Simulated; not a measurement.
# 1T-CaCl₂ 4 layers from above and from the side

1T-CaCl₂ 4 layers; a = 4.077 Å in the plane. Cell and atoms were relaxed with PBE with D3(BJ) dispersion.

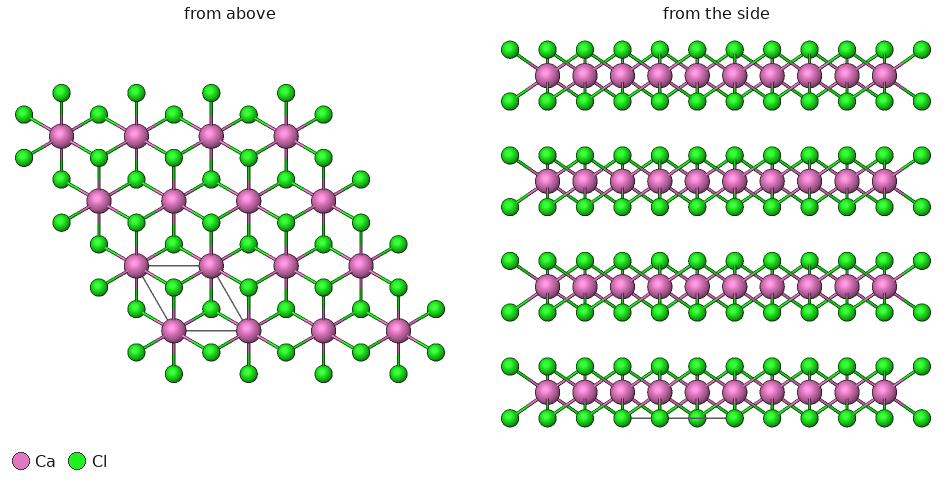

Four layers lie on one another. The gap between them, from the highest nuclei of one to the lowest of the next, measures 2.93 or 2.94 Å, and no bonds cross it. The closest atoms on its two sides are 3.76 Å apart. Each Ca has six Cl neighbours, 2.74–2.75 Å away, at the corners of a distorted octahedron. Seen from above, the upper and lower neighbours of Ca show at different places, turned by about 60°, which tells the octahedron from a prism.

Measured cost: 3.3 min on 4 threads of Arm Neoverse V2, shared host (cell relaxation, PBE-D3(BJ), CaCl2, 12 atoms, k-mesh 12×12×1, cutoff 420 eV).
